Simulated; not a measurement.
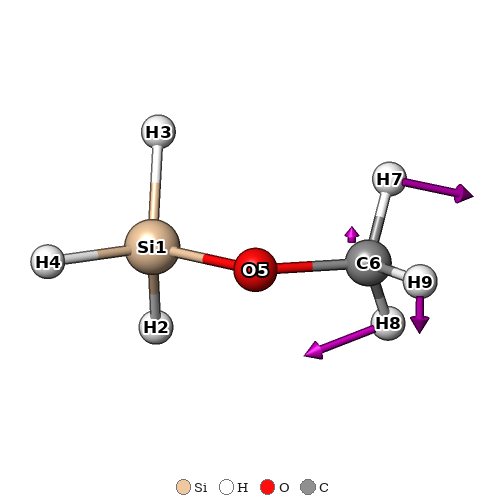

The arrows show one normal mode. Harmonic vibrations computed with RKS PBE0-D4/def2-TZVP at a stationary point of the same level.

Q: Describe the motion.

A: Mostly H–C–O bending.

Q: At what wavenumber does it lie?

A: 1182 cm⁻¹; it is mode 11 of 21 counted from the lowest.

The PBE0-D4/def2-TZVP vibrational analysis behind this (9 atoms in its input) took 24 s (wall time) on 8 threads of Arm Neoverse V1. The host was shared, and the program was a development build.
